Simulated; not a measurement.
# Tc(0001) / 5.0 Å / 5 layers Re(0001) / 4.5 Å / Tc(0001): current against voltage, part 2 of 2

Aim: the current through Tc(0001) / 5.0 Å / 5 layers Re(0001) / 4.5 Å / Tc(0001) against voltage, with the density solved under bias.

unnamed code; plane-wave DFT, PBE, PAW files; density and current solved under bias between two reservoirs (Landauer), atoms on ideal sites; PAW set dft+soft_1.

So far. Step 2 (With a voltage probe of 25 meV): The biased cycles converged, and the potential of a lead differs from one period to the next by at most 65 meV, more than the few hundredths of an eV wanted.

### Step 3. Coherent transport alone

The probe is taken away, which leaves coherent transport: elastic scattering and the film's resonances stay, the loss of phase and energy in the film goes, and states bound in the film are filled by rule, by the side they lie on.

Contents of input.yaml:

```yaml
crystal:
  lattice:
    - [2.74, 0.0, 0.0]
    - [-1.37, 2.3729096064, 0.0]
    - [0.0, 0.0, 80.9302869051]
  atoms:
    - { symbol: Tc, position: [0.3333333333, 0.6666666667, 0.0864941948] }
    - { symbol: Tc, position: [0.6666666667, 0.3333333333, 0.1136657283] }
    - { symbol: Tc, position: [0.3333333333, 0.6666666667, 0.1408372617] }
    - { symbol: Tc, position: [0.6666666667, 0.3333333333, 0.1680087952] }
    - { symbol: Tc, position: [0.3333333333, 0.6666666667, 0.1951803287] }
    - { symbol: Tc, position: [0.6666666667, 0.3333333333, 0.2223518622] }
    - { symbol: Tc, position: [0.3333333333, 0.6666666667, 0.2495233957] }
    - { symbol: Tc, position: [0.6666666667, 0.3333333333, 0.2766949291] }
    - { symbol: Tc, position: [0.3333333333, 0.6666666667, 0.3038664626] }
    - { symbol: Tc, position: [0.6666666667, 0.3333333333, 0.3310379961] }
    - { symbol: Tc, position: [0.3333333333, 0.6666666667, 0.3582095296] }
    - { symbol: Tc, position: [0.6666666667, 0.3333333333, 0.385381063] }
    - { symbol: Re, position: [0.3333333333, 0.6666666667, 0.4471626308] }
    - { symbol: Re, position: [0.6666666667, 0.3333333333, 0.4751258546] }
    - { symbol: Re, position: [0.3333333333, 0.6666666667, 0.5030890784] }
    - { symbol: Re, position: [0.6666666667, 0.3333333333, 0.5310523022] }
    - { symbol: Re, position: [0.3333333333, 0.6666666667, 0.559015526] }
    - { symbol: Tc, position: [0.6666666667, 0.3333333333, 0.614618937] }
    - { symbol: Tc, position: [0.3333333333, 0.6666666667, 0.6417904704] }
    - { symbol: Tc, position: [0.6666666667, 0.3333333333, 0.6689620039] }
    - { symbol: Tc, position: [0.3333333333, 0.6666666667, 0.6961335374] }
    - { symbol: Tc, position: [0.6666666667, 0.3333333333, 0.7233050709] }
    - { symbol: Tc, position: [0.3333333333, 0.6666666667, 0.7504766043] }
    - { symbol: Tc, position: [0.6666666667, 0.3333333333, 0.7776481378] }
    - { symbol: Tc, position: [0.3333333333, 0.6666666667, 0.8048196713] }
    - { symbol: Tc, position: [0.6666666667, 0.3333333333, 0.8319912048] }
    - { symbol: Tc, position: [0.3333333333, 0.6666666667, 0.8591627383] }
    - { symbol: Tc, position: [0.6666666667, 0.3333333333, 0.8863342717] }
    - { symbol: Tc, position: [0.3333333333, 0.6666666667, 0.9135058052] }
kpoints:
  mp_grid: { grid: [8, 8, 1] }
hamiltonian:
  xc: pbe
  pseudopotentials: { kind: paw, paw: { Re: "soft_1/Re.paw" } }
scf:
  occupations: { method: fermi_dirac, width: 0.1 }
  max_iter: 80
output:
  current_voltage:
    leads: [[5, 7], [22, 24]]
    bias: [0.5]
    kmesh: [16, 16]
    de: 0.036
    electrode_ends: [11, 17]
  write_potential: true
  write_density: true
  volumetric_format: npy
```

On the command line:

```bash
$ dft run input.yaml --threads 4 --pin off --max-ram 15360MiB --backend cpu --events-out ev --progress --plain --runs-dir out
```

Numbers of over 12 decimals in the logs are rounded to 6 here.

The program printed:

```text
[...]
Crystal: 29 atoms, lattice volume = 526.190 Å³
Basis set: ecut = 500 eV, 12979 PW (Γ)
Bands: 261, of which v1, the nominal top of the filled ones, is band 218 counted from 1 (217 counted from 0)
Symmetry: 6 space group operations
[...]
k-points: 10 of 64 (time reversal used)
[...]
SCF iter   1: F=—  HF=-183912.610825 eV  |F-HF|=—  |Δ(HF+E_count)|=         —  Δρ=8.24e-2  dr2=8.71e3  ethr=3.10e-3  ⟨swp⟩=6.6  Hψ=9897  notcnv=0  defer=1
[...]
SCF iter  12: F=-183893.750130 eV  HF=-183893.750130 eV  |F-HF|=1.95e-9  |Δ(HF+E_count)|=   1.06e-8  Δρ=7.86e-7  dr2=6.75e-9  ethr=2.30e-11  ⟨swp⟩=2.9  Hψ=4917  notcnv=0
SCF 1 converged in 12 iterations: F = -183893.750130 eV  dr2 = 6.75e-9
[...]
bias +0 V, iteration  1: dr2 3.33e-1 eV, mean Fermi level 17.0953 eV
bias +0 V, iteration  2: dr2 7.02e-3 eV, mean Fermi level 17.0949 eV
bias +0 V, iteration  3: dr2 2.41e-4 eV, mean Fermi level 17.0966 eV
bias +0 V, iteration  4: dr2 1.28e-5 eV, mean Fermi level 17.0971 eV
bias +0 V, iteration  5: dr2 4.65e-7 eV, mean Fermi level 17.0971 eV
bias +0 V, iteration  6: dr2 3.20e-8 eV, mean Fermi level 17.0972 eV
bias +0.5 V, iteration  1: dr2 1.31e3 eV, mean Fermi level 17.1213 eV
bias +0.5 V, iteration  2: dr2 6.98e1 eV, mean Fermi level 17.1170 eV
bias +0.5 V, iteration  3: dr2 4.11e0 eV, mean Fermi level 17.1202 eV
bias +0.5 V, iteration  4: dr2 4.67e-2 eV, mean Fermi level 17.1213 eV
bias +0.5 V, iteration  5: dr2 1.03e-3 eV, mean Fermi level 17.1213 eV
bias +0.5 V, iteration  6: dr2 1.11e-4 eV, mean Fermi level 17.1213 eV
bias +0.5 V, iteration  7: dr2 3.93e-5 eV, mean Fermi level 17.1213 eV
bias +0.5 V, iteration  8: dr2 4.55e-5 eV, mean Fermi level 17.1213 eV
bias +0.5 V, iteration  9: dr2 2.07e-5 eV, mean Fermi level 17.1213 eV
bias +0.5 V, iteration 10: dr2 4.58e-6 eV, mean Fermi level 17.1213 eV
bias +0.5 V, iteration 11: dr2 1.88e-7 eV, mean Fermi level 17.1213 eV
bias +0.5 V, iteration 12: dr2 3.09e-9 eV, mean Fermi level 17.1213 eV
transmission: 201 of 2010 steps passed
transmission: 402 of 2010 steps passed
[...]
transmission: 2010 of 2010 steps passed
[...]
SCF converged after 12 iterations
Free energy (F): -183893.750130 eV
[...]
Internal energy: -183892.772686 eV  (E = F + TS)
E sigma→0 (E₀):  -183893.261408 eV
Entropy (-TS):   -0.977444 eV (-33.705 meV/atom)
Fermi energy:    17.090341 eV
[...]
--- Band table (eV; the first three rows and the last of 10) ---
  k-point 0: bands = [... 214 lower, 16.0887, 16.0891, 16.0891, 16.1077, 16.1077, 16.1954, 16.1954, 16.1956, ... 39 higher]
  k-point 1: bands = [... 214 lower, 16.2117, 16.2364, 16.2383, 16.2769, 16.2774, 16.3452, 16.3727, 16.3737, ... 39 higher]
  k-point 2: bands = [... 214 lower, 16.6110, 16.6489, 16.6490, 16.8873, 16.8874, 17.0522, 17.1248, 17.1249, ... 39 higher]
  k-point 9: bands = [... 214 lower, 16.9497, 17.0234, 17.0495, 17.0497, 17.2247, 17.2249, 17.5484, 17.5488, ... 39 higher]
--- Current–voltage curve ---
[...]
electrodes : end at 31.19 and 49.74 Å
  density    : 427 bands, filled at a thermal energy of 1.000e-1 eV; current at 300 K
[...]
At 0 V the conductance is 2.8973e-6 S, 4.4562e13 S/m².
  At 0.5 V, more electrons lie in bound states, which couple to no lead and are filled by their side, than have moved since 0 V: before a thin film that holds them the field can be low. See output.current_voltage.electrode_ends.
```

Wall time 15 min (4 threads of Arm Neoverse V1, shared host); peak memory 6.5 GiB; 54 min of CPU time.

This step gave:

- conductance at 0 V: 4.46e13 S/m²
- conductance at 0 V per cell: 0.03739 G₀
- current at 0.5 V: 1.72e-6 A
- voltage drop at 0.5 V: 0.4783 V
- I/V at the lowest positive bias, per cell: 0.04443 G₀

Cell area 6.502 Å². The current through one cell, I by bias:

| bias (V) | current through one cell, I (μA) |
| --- | --- |
| 0.000 | 0 |
| 0.500 | 1.72 |

Curves for up to five of the biases; the window between the two Fermi levels is ±V/2. The transmission per spin, zone mean by energy, zero at the mean Fermi level; read off at these points:

| energy (eV) | 0 V | 0.5 V |
| --- | --- | --- |
| -0.540 | - | 0.0348 |
| -0.468 | - | 0.0264 |
| -0.360 | - | 0.0386 |
| -0.288 | 0.0449 | 0.0326 |
| -0.216 | 0.0634 | 0.0361 |
| -0.108 | 0.0524 | 0.0324 |
| -0.036 | 0.0340 | 0.0129 |
| 0.000 | 0.0230 | 0.0207 |
| 0.036 | 0.0875 | 0.0738 |
| 0.108 | 0.100 | 0.0367 |
| 0.144 | 0.111 | 0.0753 |
| 0.216 | 0.0359 | 0.0675 |
| 0.288 | 0.116 | 0.0404 |
| 0.360 | - | 0.0698 |
| 0.468 | - | 0.0547 |
| 0.540 | - | 0.0469 |

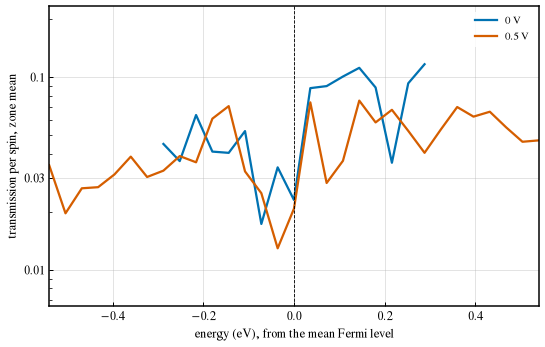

Transmission per spin, zone mean, plotted against energy.

Open channels of the leads at 0 V, zone mean against energy, zero at the Fermi level:

| energy (eV) | channels left | channels right |
| --- | --- | --- |
| -0.288 | 1.54 | 1.52 |
| -0.252 | 1.56 | 1.56 |
| -0.216 | 1.61 | 1.61 |
| -0.180 | 1.52 | 1.52 |
| -0.144 | 1.56 | 1.56 |
| -0.108 | 1.52 | 1.52 |
| -0.072 | 1.38 | 1.38 |
| -0.036 | 1.38 | 1.38 |
| 0.000 | 1.55 | 1.55 |
| 0.036 | 1.59 | 1.59 |
| 0.072 | 1.45 | 1.45 |
| 0.108 | 1.55 | 1.55 |
| 0.144 | 1.52 | 1.52 |
| 0.180 | 1.41 | 1.41 |
| 0.216 | 1.41 | 1.41 |
| 0.252 | 1.41 | 1.41 |
| 0.288 | 1.45 | 1.45 |

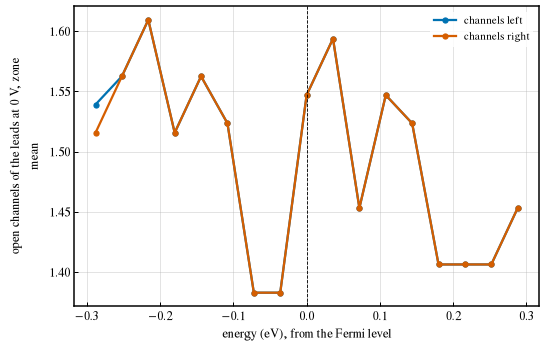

Open channels of the leads at 0 V, zone mean, plotted against energy.

Table of Hartree potential energy less that at 0 V, planar mean, 0.5 V by z:

| z (Å) | Hartree potential energy less that at 0 V, planar mean, 0.5 V (eV) |
| --- | --- |
| 0 | 0.0248 |
| 10 | 0.274 |
| 20 | 0.268 |
| 30 | 0.244 |
| 40 | -0.0885 |
| 50 | -0.208 |
| 60 | -0.218 |
| 70 | -0.226 |
| 80 | -0.0204 |

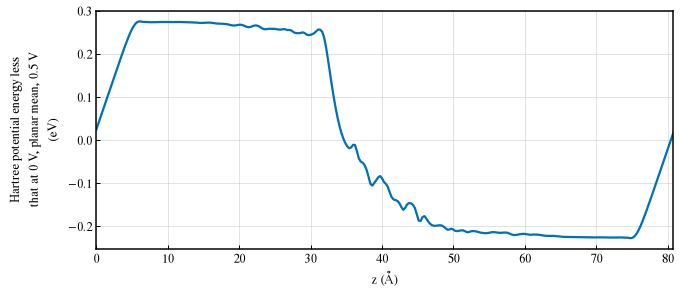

Hartree potential energy less that at 0 V, planar mean, 0.5 V, plotted against z.

The conductance at 0 V is 4.5e13 S/m², 22 % under the 5.7e13 S/m² of the last finished run.

### Step 4. What came out

```json
{
  "conductance at 0 V, with the probe": "5.7e13 S/m²",
  "current density at 0.5 V, with the probe": "3.43e13 A/m²",
  "voltage drop at 0.5 V, with the probe": "0.470 V"
}
```

What this shows: With the voltage probe the junction passes 3.4e13 A/m² at 0.5 V and has a conductance of 5.7e13 S/m² at 0 V. With 0.048 G0 per surface cell the junction is in the tunnelling regime. 93.9 % of the bias falls between the cuts in the two leads at 0.5 V, the rest at the reservoirs. The leads' potential fails to repeat by up to 65 meV, more than the few hundredths of an eV wanted. On every other k-point the current with the probe differs by up to 8.8 % (at 0.5 V), a sign, though no proof, that the mesh serves. On every other k-point the current without the probe differs by up to 41 % (at 0.5 V), so the mesh isn't converged. With the voltage probe the current at 0.5 V is 1.29 times that of coherent transport alone, a difference no larger than the currents' own change on the half mesh. Spin-orbit coupling is left out, which matters for Re. Re(0001) is compressed by 0.75 % in plane to fit Tc(0001), at its own atomic volume.

[Logs are printed without paths, hosts, clocks, repeated set-up lines and the standing remarks that a program may print on its own settings, such as how far it seeks lower states.]

[Hosts, paths, dates, database ids (printed as entryN), source tags and the programs' standing remarks are cut or masked in the printed files.]
